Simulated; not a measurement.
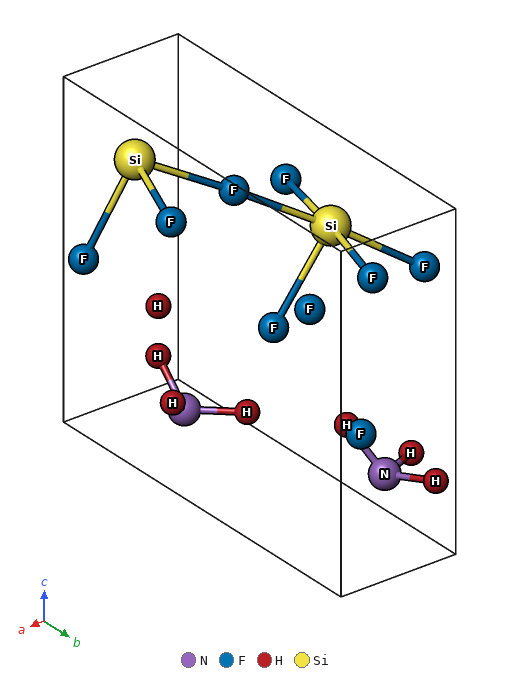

View slightly off an axis, drawn as a ball-and-stick model. The lines enclose the simulation cell; boundary atoms appear with their images.

```
CELL_PARAMETERS angstrom
-5.40315 0.00000 0.00000
0.00000 -5.40315 0.00000
0.00000 2.70158 4.89419
ATOMIC_POSITIONS crystal
N 0.76900 0.34000 0.18000
N 0.23100 0.84000 0.18000
F 0.72370 0.95800 0.41600
F 0.27630 0.45800 0.41600
F 0.50000 0.40760 0.81520
F 0.50000 0.90760 0.81520
H 0.71729 0.54550 0.27016
H 0.28271 0.72465 0.27016
H 0.28271 0.04550 0.27016
H 0.71729 0.22465 0.27016
Si 0.74950 0.15320 0.80640
Si 0.25050 0.65320 0.80640
H 0.93500 0.36700 0.23400
H 0.06500 0.86700 0.23400
F 0.00000 0.38780 0.77560
F 0.00000 0.88780 0.77560
```

Method used: DFT, PAW plane waves, r2SCAN. It ran with E_cut = 500 eV, a 5×6×5 mesh of k-points, tetrahedron occupations, no spin polarisation.

> What are the atomic charges by Bader's partition?

Si +2.73 e; H +0.45 to +0.49 e; N -1.43 e; F -0.93 to -0.88 e.

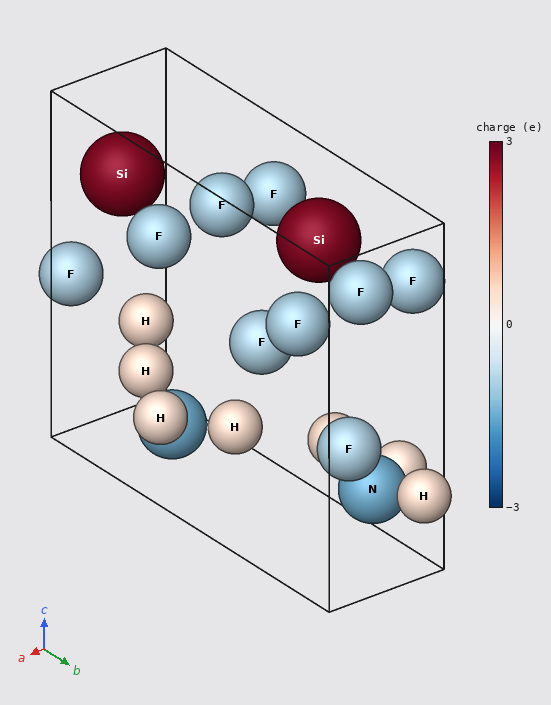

The atoms coloured by those charges.

Note that this is a generated cell, made by putting these elements into a known structure type (the compound may or may not exist in this form), and that it hasn't been relaxed. A calculation with the program used it as input.

The run behind this (16 atoms in its input) needed 2.9 min (wall time) on one thread (processor not recorded). The program was a development build.
